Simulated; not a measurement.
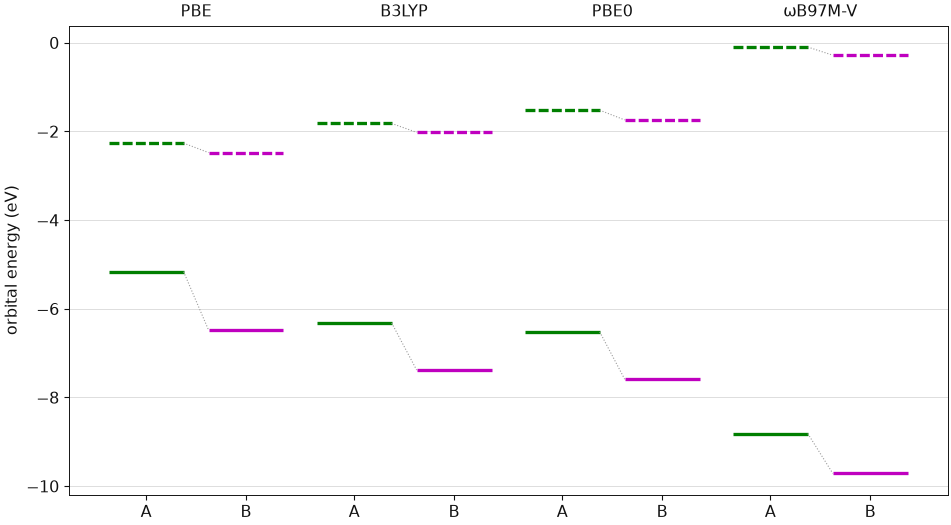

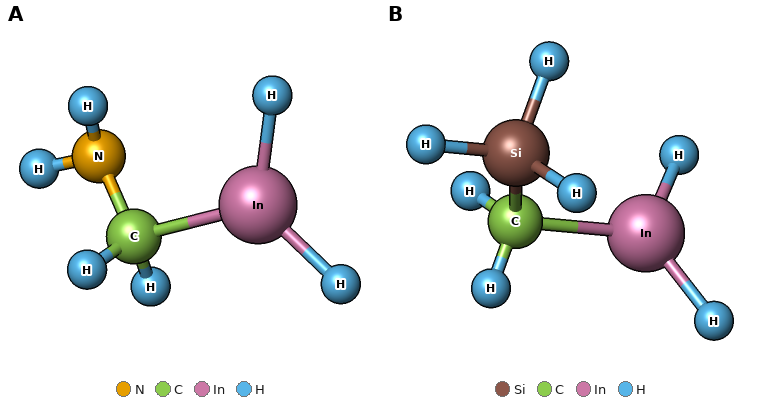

One change: A, CH₆InN (SMILES N[CH2][InH2]), becomes B, CH₇InSi (SMILES [SiH3][CH2][InH2]). NH₂ on C is replaced by SiH₃. HOMO (solid) and LUMO (dashed) computed in def2-TZVPP at PBE0-D4/def2-TZVP geometries, both minima by their frequencies, gas phase.

### What does the change do to HOMO and LUMO?

PBE: the HOMO falls by 1.32 eV, the LUMO falls by 0.21 eV, and the separation goes from 2.90 to 4.00 eV. B3LYP: the HOMO falls by 1.06 eV, the LUMO falls by 0.20 eV, and the separation goes from 4.50 to 5.36 eV. PBE0: the HOMO falls by 1.07 eV, the LUMO falls by 0.22 eV, and the separation goes from 5.00 to 5.85 eV. ωB97M-V: the HOMO falls by 0.90 eV, the LUMO falls by 0.18 eV, and the separation goes from 8.72 to 9.43 eV.

### Do the functionals agree on the effect?

They agree on the direction for both levels; the HOMO shift lies between −1.32 and −0.90 eV and the LUMO shift between −0.22 and −0.18 eV, while the separations themselves differ by up to 5.8 eV between functionals.

Note: core potentials past krypton; spin-orbit coupling is left out, and with In it can shift these values.
